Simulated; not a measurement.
# Ge7F2 (fluorine-terminated (110) film, 7 layers): band gap by G0W0 on PBEsol, part 2 of 2

Aim: the quasiparticle gap of Ge7F2 (fluorine-terminated (110) film, 7 layers), starting from PBEsol.

PBEsol, then G0W0 on it, plane waves, PAW. Known limits of the many-body steps: finite bands, screening cutoff and k mesh; no spin-orbit coupling in G0W0.

So far. Step 3 (The PBEsol band structure): Over mesh and path the gap is 0.389 eV, from k = Γ to k = (0.000, 0.500, 0.000). The least direct gap found is 0.393 eV, at k = Γ. The program's warnings for this run: xc potential rough in thin density.

## 4. G0W0 on the 4×4×1 mesh

G0W0 replaces the xc potential by a self-energy built once from the orbitals of the start. Levels are corrected in the window of bands that the input names, at points of the mesh.

This step: G0W0 on PBEsol, plane waves, PAW; PAW set soft_1.

Contents of input.yaml:

```yaml
crystal:
  lattice:
    - [4.000810168, 0.0, 0.0]
    - [0.0, 5.658, 0.0]
    - [0.0, 0.0, 52.8]
  atoms:
    - { symbol: Ge, position: [0.0, 0.0033928893, 0.3862308782] }
    - { symbol: Ge, position: [0.0, 0.7502319534, 0.4241162141] }
    - { symbol: Ge, position: [0.5, 0.4997680466, 0.4241162141] }
    - { symbol: Ge, position: [0.5, 0.2466071107, 0.3862308782] }
    - { symbol: Ge, position: [0.0, 9.71569e-05, 0.4620571897] }
    - { symbol: Ge, position: [0.0, 0.7500229056, 0.5] }
    - { symbol: Ge, position: [0.5, 0.4999770944, 0.5] }
    - { symbol: Ge, position: [0.5, 0.2499028431, 0.4620571897] }
    - { symbol: Ge, position: [0.0, 9.71569e-05, 0.5379428103] }
    - { symbol: Ge, position: [0.0, 0.7502319534, 0.5758837859] }
    - { symbol: Ge, position: [0.5, 0.4997680466, 0.5758837859] }
    - { symbol: Ge, position: [0.5, 0.2499028431, 0.5379428103] }
    - { symbol: Ge, position: [0.0, 0.0033928893, 0.6137691218] }
    - { symbol: Ge, position: [0.5, 0.2466071107, 0.6137691218] }
    - { symbol: F, position: [0.0, 0.8179703255, 0.35985164] }
    - { symbol: F, position: [0.5, 0.4320296745, 0.35985164] }
    - { symbol: F, position: [0.0, 0.8179703255, 0.64014836] }
    - { symbol: F, position: [0.5, 0.4320296745, 0.64014836] }
  periodic: [true, true, false]
kpoints:
  mp_grid: { grid: [4, 4, 1] }
hamiltonian:
  xc: pbesol
  pseudopotentials: { kind: paw, paw: { folder: soft_1 }, xc_functional: pbe }
scf:
  occupations: { method: fixed }
  convergence: { dr2_threshold: 1.0e-10 }
gw:
  n_empty_bands: 1762
  ecut_chi: 75.0
  qp_bands: [v4, c4]
  qp_kpoints: band_edges
  screening: { model: contour_deformation }
```

The run is started by

```sh
$ dft run input.yaml --threads 3 --pin off --max-ram 92160MiB --backend cuda --events-out ev --progress --plain --runs-dir out --devices 1 --max-vram 13GiB
```

Numbers of over 12 decimals in the logs are rounded to 6 here.

What it wrote:

```text
GPUs: using 1 of 1 available (devices: 1).
[...]
GPU FFT provider: cuFFT
GPU libraries: cuBLAS 13.8.2, cuFFT 12.4.0, cuSOLVER 12.3.4
Crystal: 18 atoms, lattice volume = 1195.212 Å³
Basis set: ecut = 420 eV, 23511 PW (Γ)
Bands: 135, of which v1, the nominal top of the filled ones, is band 112 counted from 1 (111 counted from 0)
Symmetry: 8 space group operations
[...]
k-points: 9 of 16
[...]
GPU buffer pool allocated for 388800 grid points (all kernels)
[...]
SCF iter   1: F=—  HF=-62752.974290 eV  |F-HF|=—  |Δ(HF+E_count)|=         —  Δρ=3.35e-2  dr2=1.31e1  ethr=3.10e-3  ⟨swp⟩=5.6  Hψ=4765  notcnv=0  defer=183
[...]
SCF iter  15: F=-62749.886164 eV  HF=-62749.886164 eV  |F-HF|=2.33e-10  |Δ(HF+E_count)|=  2.40e-10  Δρ=3.50e-8  dr2=2.02e-11  ethr=1.00e-12  ⟨swp⟩=19.9  Hψ=7186  notcnv=0
SCF 1 converged in 15 iterations: F = -62749.886164 eV  dr2 = 2.02e-11
[...]
the band table was solved once the SCF had ended and its energy, with any forces and stress, was formed, with the checks that follow a solve (5312 applications of the Hamiltonian). They found nothing against the state; the energy, forces and stress were not computed again (output.eigenvalues in the input reference)
WARN: Davidson subspace factor capped 4 → 1 for the GPU's memory: at factor 4, with no wavefunction block in host memory, the run is sure to hold 13.71 GiB on a GPU, at whatever concurrent solve slot count, and, with a margin of one panel a slot, 16.34 GiB, which is more than the 13.00 GiB that it may hold on any of its GPUs (the usable memory of the largest, or a typed --max-vram where that is less), so that it would at best start without that margin; at factor 1, at a slot count that it can fall to, it is reckoned to need 10.61 GiB there, which leaves a margin of the GPU budget of 13.00 GiB. [rest of the remark cut]
[...]
G₀W₀ screening: q 1/9
[... further progress lines ...]
SCF converged after 15 iterations
Free energy (F): -62749.886164 eV
[...]
Internal energy: -62749.886164 eV  (E = F + TS)
E sigma→0 (E₀):  -62749.886164 eV
Fermi energy:    -6.717986 eV
[...]
--- Band table (eV; the first three rows and the last of 9) ---
  k-point 0: bands = [... 108 lower, -7.3948, -7.2872, -6.8813, -6.7180, -6.3290, -5.9100, -5.5758, -5.2602, ... 19 higher]
  k-point 1: bands = [... 108 lower, -7.5951, -7.5630, -7.3367, -7.3203, -6.0460, -5.9286, -5.7716, -5.4558, ... 19 higher]
  k-point 2: bands = [... 108 lower, -8.1638, -7.9576, -7.6349, -7.6095, -6.3357, -6.2102, -5.6208, -5.6050, ... 19 higher]
  k-point 8: bands = [... 108 lower, -8.2710, -8.2710, -8.2523, -8.2523, -5.9994, -5.9994, -4.7632, -4.7632, ... 19 higher]
  ° read free of the cell's end (the report's vacuum.weakly_bound_levels)
--- G₀W₀: contour deformation, 8 samples at zero and on the imaginary axis and 1 off it, 16 q-points, 1762 empty bands' worth ---
  eigenvalues of the whole cell's RPA ε∞ on this k-mesh (on a slab, of 1 + 4πα/V) = 1.2629, 5.9798, 53.6760; static W/v taken at q = 0 is 0.181388
  gw.qp_kpoints: band_edges: 5 of 9 stored k-points solved, in 1 pass; an edge of the gap read off the rows below is read off those points alone
    valence top: of the k-points left out ik 4 came nearest to being solved in a further pass, in band 112 (counted from 1, as in the quasiparticle table): it holds the edge there only if its correction is more favourable than any solved in that band by at least 1.021 eV; those differ by 0.102 eV
    conduction bottom: of the k-points left out ik 3 came nearest to being solved in a further pass, in band 113 (counted from 1, as in the quasiparticle table): it holds the edge there only if its correction is more favourable than any solved in that band by at least 0.518 eV; those differ by 0.391 eV
  `?` marks the rows in doubt; gw_qp.tsv's column doubts and the gw_qp event give each row's grounds
    ik  band        ε_KS         Σx   Σc(E_QP)       V_xc       Z   E_QP_lin       E_QP  E_QP is
     0   109     -7.3948   -14.4397     0.5584   -13.7694  0.6850    -7.5086    -7.5067  root
     0   110     -7.2872   -16.6871     1.4552   -14.9333  0.7953    -7.5934    -7.5859  root ?
     0   111     -6.8813   -16.4457     1.2520   -14.9668  0.6670    -7.1232    -7.1081  root
     0   112     -6.7180   -15.9345     1.0135   -14.7132  0.6808    -6.9349    -6.9257  root
     0   113     -6.3290   -13.9497    -3.3258   -17.7673  0.6866    -5.7802    -5.8371  root ?
     0   114     -5.9100    -7.3224    -3.8145   -11.2431  0.6880    -5.8021    -5.8040  root
     0   115     -5.5758    -7.4630    -3.8835   -11.4797  0.6633    -5.4388    -5.4426  root
     0   116     -5.2602    -8.8008    -3.4838   -12.3886  0.6878    -5.1546    -5.1562  root
     1   109     -7.5951   -15.4219     1.2416   -13.9633  0.6725    -7.8229    -7.8122  root
     1   110     -7.5630   -15.3536     0.9486   -14.2634  0.6815    -7.7079    -7.7046  root
     1   111     -7.3367   -17.0884     1.6581   -15.1587  0.6588    -7.6307    -7.6083  root
     1   112     -7.3203   -16.8993     1.5900   -15.0431  0.6617    -7.6069    -7.5865  root
     1   113     -6.0460   -10.4112    -3.5151   -14.2156  0.6862    -5.7336    -5.7569  root
     1   114     -5.9286    -8.7005    -3.5384   -12.3927  0.6859    -5.7701    -5.7747  root
     1   115     -5.7716   -10.2255    -3.5939   -14.0979  0.6817    -5.4735    -5.4931  root
     1   116     -5.4558    -9.0799    -3.7593   -13.0756  0.8165    -5.1818    -5.2193  root
     2   109     -8.1638   -15.3867     1.4985   -13.6523  0.6688    -8.4123    -8.3998  root
     2   110     -7.9576   -16.5908     1.5383   -14.8363  0.6720    -8.1838    -8.1737  root
     2   111     -7.6349   -18.2314     2.1532   -15.7668  0.6488    -7.9847    -7.9463  root
     2   112     -7.6095   -18.1456     2.1060   -15.7304  0.6536    -7.9536    -7.9187  root
     2   113     -6.3357   -10.3395    -3.3318   -13.9078  0.6873    -6.0865    -6.0992  root
     2   114     -6.2102   -10.6659    -3.4510   -14.4054  0.6886    -5.8987    -5.9216  root
     2   115     -5.6208    -9.9429    -3.5757   -13.7844  0.7269    -5.2667    -5.3550  root ?
     2   116     -5.6050    -9.3524    -3.6057   -13.1732  0.8538    -5.3264    -5.3900  root
     6   109     -8.9158   -18.2320     2.5796   -15.3013  0.6326    -9.2809    -9.2668  root
     6   110     -8.9158   -18.2320     2.5796   -15.3013  0.6326    -9.2809    -9.2668  root
     6   111     -8.4289   -16.6864     1.8358   -14.5912  0.6662    -8.7044    -8.6883  root
     6   112     -8.4289   -16.6864     1.8358   -14.5912  0.6662    -8.7044    -8.6883  root
     6   113     -5.7131    -8.0494    -3.5772   -11.7278  0.6906    -5.6103    -5.6120  root
     6   114     -5.7131    -8.0494    -3.5772   -11.7278  0.6906    -5.6103    -5.6120  root
     6   115     -5.5953    -7.7583    -3.6512   -11.5029  0.6915    -5.5007    -5.5020  root
     6   116     -5.5953    -7.7583    -3.6512   -11.5029  0.6915    -5.5007    -5.5020  root
     8   109     -8.2710   -16.9632     1.8375   -14.8744  0.6635    -8.5373    -8.5222  root
     8   110     -8.2710   -16.9632     1.8375   -14.8744  0.6635    -8.5373    -8.5222  root
     8   111     -8.2523   -15.6275     1.3948   -14.0074  0.6709    -8.4888    -8.4776  root
     8   112     -8.2523   -15.6275     1.3948   -14.0074  0.6709    -8.4888    -8.4776  root
     8   113     -5.9994   -11.0643    -3.2562   -14.5719  0.6882    -5.7337    -5.7481  root
     8   114     -5.9994   -11.0643    -3.2562   -14.5719  0.6882    -5.7337    -5.7481  root
     8   115     -4.7632   -10.2652    -3.8217   -14.4109  0.6783    -4.4051    -4.4392  root
     8   116     -4.7632   -10.2652    -3.8217   -14.4109  0.6783    -4.4051    -4.4392  root
```

Elapsed: 11 min, on 1 × NVIDIA H100 80GB HBM3 (shared by 6 runs) with 3 threads of AMD EPYC 7R13 (Zen 3), shared host; peak memory 13 GiB; 14 min of CPU time.

Numbers from this step:

```yaml
bands_summed: 1874
plane_waves_in_the_screening_matrix: 1705
q_points_in_the_mesh: 16
g0w0_gap_over_the_corrected_points: 0.8266 eV
k_of_the_valence_top: 0, 0, 0
k_of_the_conduction_bottom: 0, -0.5, 0
starting_gap_on_the_mesh: 0.3823 eV
z_at_the_valence_top: 0.6808
z_at_the_conduction_bottom: 0.6873
least_direct_g0w0_gap_over_the_corrected_points: 1.089 eV
```

Over 5 of 9 irreducible mesh points the G0W0 gap is 0.827 eV, from k = Γ to k = (0.000, -0.500, 0.000). The PBEsol gap of this run on the mesh is 0.382 eV. The two states that bound the G0W0 gap lie that far apart at the start, so the correction of the gap is 0.827 − 0.382 = +0.445 eV. The start of this run differs from the step before in mesh (6×4×1 and 4×4×1). The program's warnings for this run: subspace factor gpu capped. The program marks 3 of the 40 corrected levels as in doubt (Σc rises), neither edge state among them.

Labels follow the order of the start: v1 is the top filled band, c1 the lowest empty one; levels that stay degenerate share a row, the window can cut a multiplet, doubted levels are not marked in this list, bands outside the window were not corrected, and the list may be a part of the corrected levels. The levels before and after the correction (eV, zero at the valence-band top of each column):

```tsv
	conduction bottom	valence top
Kohn-Sham	0.38	0.00
G0W0	0.83	0.00
```

```tsv
	level	occupation	energy (eV)
Kohn-Sham	Γ v3	2	-0.569
Kohn-Sham	Γ v2	2	-0.163
Kohn-Sham	Γ v1	2	0.000
Kohn-Sham	Γ c1	0	0.389
Kohn-Sham	Γ c2	0	0.808
Kohn-Sham	Γ c3	0	1.142
Kohn-Sham	(0 -0.5 0) v3	2	-1.240
Kohn-Sham	(0 -0.5 0) v2	2	-0.917
Kohn-Sham	(0 -0.5 0) v1	2	-0.891
Kohn-Sham	(0 -0.5 0) c1	0	0.382
Kohn-Sham	(0 -0.5 0) c2	0	0.508
Kohn-Sham	(0 -0.5 0) c3	0	1.097
G0W0	Γ v3	2	-0.660
G0W0	Γ v2	2	-0.182
G0W0	Γ v1	2	0.000
G0W0	Γ c1	0	1.089
G0W0	Γ c2	0	1.122
G0W0	Γ c3	0	1.483
G0W0	(0 -0.5 0) v3	2	-1.248
G0W0	(0 -0.5 0) v2	2	-1.021
G0W0	(0 -0.5 0) v1	2	-0.993
G0W0	(0 -0.5 0) c1	0	0.827
G0W0	(0 -0.5 0) c2	0	1.004
G0W0	(0 -0.5 0) c3	0	1.571
```

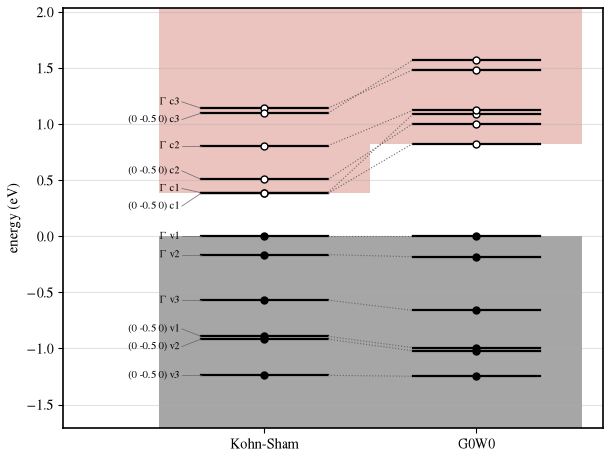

Levels before and after the correction. Shaded: valence and conduction bands. Filled marks are occupied levels, open marks empty ones.

The parts of the quasiparticle energy for the two states that bound the G0W0 gap, in eV on the run's own scale (QP = start + Σx + Σc − Vxc, with Σc at the quasiparticle energy):

```tsv
edge	k	band	start	Σx	Σc	Vxc	Z	QP
valence top	Γ	112	−6.718	−15.934	1.014	−14.713	0.681	−6.926
conduction bottom	(0.000, -0.500, 0.000)	113	−6.336	−10.339	−3.332	−13.908	0.687	−6.099
```

## 5. Side by side

Each gap is the least one over the points named; times are wall times on shared hosts, not benchmarks. A G0W0 time includes the run's own self-consistent start. Symmetry makes (0.000, 0.500, 0.000) and (0.000, -0.500, 0.000) one point.

```tsv
level	mesh	files, cutoff	bands summed, screening	points	gap (eV)	valence top	conduction bottom	least direct gap (eV)	time
PBEsol	6×4×1	soft_1 PAW, 420 eV	-	mesh and path	0.389	Γ	(0.000, 0.500, 0.000)	0.393	18 s
G0W0@PBEsol	4×4×1	soft_1 PAW, 420 eV	1874, 75 eV	5 of 9 irreducible mesh points	0.827	Γ	(0.000, -0.500, 0.000)	1.089	11 min
```

## 6. Summary of results

| Property | Result |
| --- | --- |
| PBEsol gap over mesh and path | 0.389 eV, from k = Γ to k = (0.000, 0.500, 0.000) |
| G0W0@PBEsol gap over 5 of 9 irreducible mesh points | 0.827 eV, from k = Γ to k = (0.000, -0.500, 0.000) |
| GW settings | 4×4×1 mesh, 1762 empty bands, screening to 75 eV, PAW set soft_1 files |
| known limits | finite bands, screening cutoff and k mesh; no spin-orbit coupling in G0W0 |

In words: Over 5 of 9 irreducible mesh points the G0W0 gap is 0.827 eV, from k = Γ to k = (0.000, -0.500, 0.000). The PBEsol gap of this run on the mesh is 0.382 eV. The two states that bound the G0W0 gap lie that far apart at the start, so the correction of the gap is 0.827 − 0.382 = +0.445 eV. The valence state moves by −6.926 − (−6.718) = −0.208 eV and the conduction state by −6.099 − (−6.336) = +0.237 eV, on the run's own scale; how far single levels stand from their limit in bands is not shown. Both edges that PBEsol shows over mesh and path lie at k points where levels were corrected. Levels at other points were not corrected, so a lower G0W0 gap elsewhere in the zone is not ruled out. No second run with other bands and screening cutoff is shown, so the distance to the basis limit is not known. For the G0W0 step: the program's warnings for this run: subspace factor gpu capped. The program marks 3 of the 40 corrected levels as in doubt (Σc rises), neither edge state among them. The G0W0 runs are scalar-relativistic. No pair of G0W0 runs that differ in the mesh alone is shown (4×4×1 is a supercell whose nearest images lie 16 Å apart), so the error from the mesh is not known here. G0W0 is shown with one set of atomic data (soft_1 PAW), so the error from the files is not known here.

[Paths, hosts, dates, memory and timing lines, banners, echoed tables and standing remarks are left out of the program output.]

[Logs are printed without paths, hosts, clocks, repeated set-up lines and the standing remarks that a program may print on its own settings, such as how far it seeks lower states.]

[Runs of the session that timed out or met a known fault of the program may be left out.]

[Cells called generated may have been cut or substituted from an entry of the Crystallography Open Database or the Materials Project.]

[Hosts, paths, dates, database ids (printed as entryN), source tags and the programs' standing remarks are cut or masked in the printed files.]
